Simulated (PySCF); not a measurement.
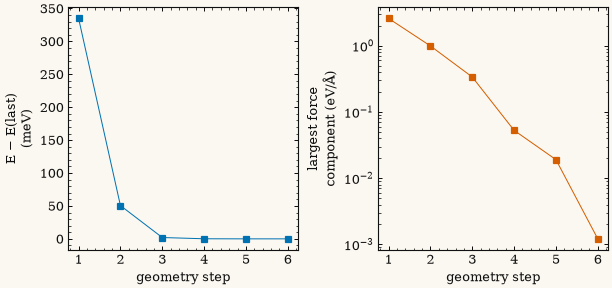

History of a geometry optimisation. The start has point group Cs, which is kept. A held symmetry can leave a saddle point.

BiOF molecule; RKS-based PBE0, Bi def2-TZVP with ECP60, O def2-TZVP, F def2-TZVP; non-relativistic Hamiltonian with scalar-relativistic core potentials; density fitting in PySCF.

How did the optimisation end?

The optimisation met its thresholds at geometry 6, counting the start as the first. The energy fell by about 330 meV from the first step to the last. The largest force component goes from about 2.6 eV/Å at the start to 1.2 × 10⁻³ eV/Å at the end.

The PySCF run behind this (3 atoms in its input) took 8 s of wall time on 4 threads (processor not recorded).
